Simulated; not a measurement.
# Phonon sideband, S = 37.8

A model of a colour centre with displaced harmonic modes; the modes are chosen for illustration and stand for no material. The left panel shows two vibrations and how strongly an electronic transition excites each, the right one the spectrum that follows at 4 K. The transition without any vibration lies at 1.995 eV (dashed).

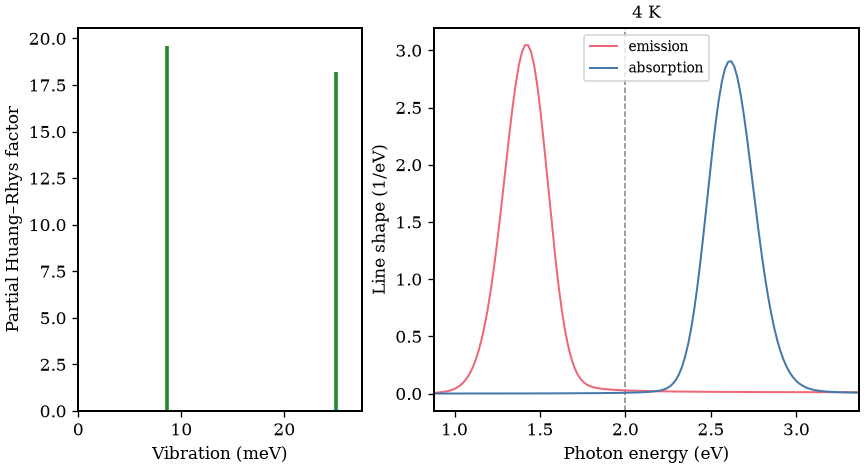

The Huang–Rhys factors add up to 37.80, the mean number of quanta that the transition leaves behind at low temperature. The mode at 25.0 meV carries the largest part of the relaxation energy, which is 0.62 eV in all. At absolute zero the zero-phonon line has a share exp(−37.80) = 3.8 × 10⁻¹⁷ of the line shape, before the factor of the photon energy that emission and absorption add, so the spectrum is all sideband. Emission peaks at 1.430 eV and absorption at 2.618 eV, on either side of the zero-phonon line.

Unless a measurement is named, the values are calculated.

The run (sum-sidebands (post-processing)) took 0.07 s on 1 thread of Intel Xeon 6975P-C (Granite Rapids), shared host.
